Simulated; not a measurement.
# antimonene 3 layers, AB: dipole of the cell against applied field, fitted and tested on a withheld row

System: antimonene 3 layers, AB, 6 Sb in the cell. Cell as run: a = 4.146, b = 4.146, c = 28.914 Å, angles 90.0, 90.0, 120.0°, 6 atoms. From the study “3-layer antimonene (AB) in a perpendicular field”.

Method: plane-wave DFT, PBE-D3(BJ), built-in PAW; response to a field along the normal, atoms held. The program's warnings: xc potential rough in thin density. There is no gap over 0.03 eV, with or without the field. Spin-orbit coupling is left out, which matters for the bands of elements this heavy.

Computed values, one withheld:

| applied field (V/Å) | dipole of the cell (e·Å) |
| --- | --- |
| -0.4 | -0.4465 |
| -0.3 | -0.3353 |
| -0.2 | -0.2245 |
| -0.1 | -0.1140 |
| -0.05 | -0.0588 |
| 0 | -0.0036 |
| 0.05 | 0.0515 |
| 0.1 | 0.1065 |
| 0.2 | 0.2166 |
| 0.3 | ? |
| 0.4 | 0.4367 |

What dipole of the cell should the row at applied field = 0.3 V/Å hold? Fit a suitable law to the other rows.

**Law.** In a weak field the induced dipole is proportional to the field, so the points should lie on a straight line whose intercept is the permanent dipole. In symbols, p = c0 + c1 F, with dipole of the cell in e·Å.

**Fit.** Least squares on 10 rows: the means are -0.03 for F and -0.03714 for the value; the sums about the means are Sxx = 0.506 and Sxy = 0.558513. So c1 = Sxy/Sxx = 1.10378 and c0 = -0.03714 − c1 × (-0.03) = -0.0040266.

| applied field (V/Å) | computed | fit | computed − fit |
| --- | --- | --- | --- |
| -0.4 | -0.4465 | -0.44554 | -0.00096 |
| -0.3 | -0.3353 | -0.33516 | -0.00014 |
| -0.2 | -0.2245 | -0.22478 | 0.00028 |
| -0.1 | -0.1140 | -0.11440 | 0.00040 |
| -0.05 | -0.0588 | -0.05922 | 0.00042 |
| 0 | -0.0036 | -0.00403 | 0.00043 |
| 0.05 | 0.0515 | 0.05116 | 0.00034 |
| 0.1 | 0.1065 | 0.10635 | 0.00015 |
| 0.2 | 0.2166 | 0.21673 | -0.00013 |
| 0.4 | 0.4367 | 0.43749 | -0.00079 |

The slope, 1.1 e Å²/V, is the response of the cell; times 14.40 eV Å it is a polarisability volume α of 15.9 Å³. Over the cell's area of 14.89 Å², 4πα/A = 13.4 Å, which in a slab model is d (1 − 1/ε).

**Prediction.** At applied field = 0.3 V/Å the law predicts 0.32711 e·Å. The computed value is 0.3266 e·Å, 0.00051 below the prediction (0.2 % of it). The row lies between fitted rows, so this is an interpolation. The miss is about equal to the rms residual of the fit, 0.00048.

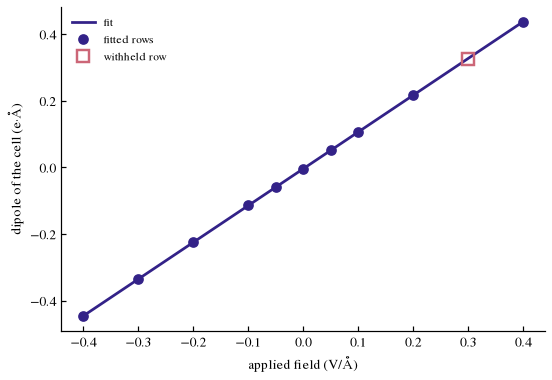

The rows, the fitted law and the withheld row.

Measured cost of this study's runs, whether or not they are used above (PBE-D3(BJ), Sb, 6 atoms, k-mesh 12×12×1, cutoff 420 eV), all on 4 threads of Arm Neoverse V1, shared host:

| run | runs | wall time |
| --- | --- | --- |
| SCF, bands and DOS | 1 | 31 s |
| SCF and bands | 10 | 31 to 33 s each |

[Hosts, paths, dates, database ids (printed as entryN), source tags and the programs' standing remarks are cut or masked in the printed files.]

[Maps of the electrostatic potential energy from the program leave out the sawtooth potential of an applied field or a dipole correction, so their vacuum need not be flat; planar profiles and work functions include it.]
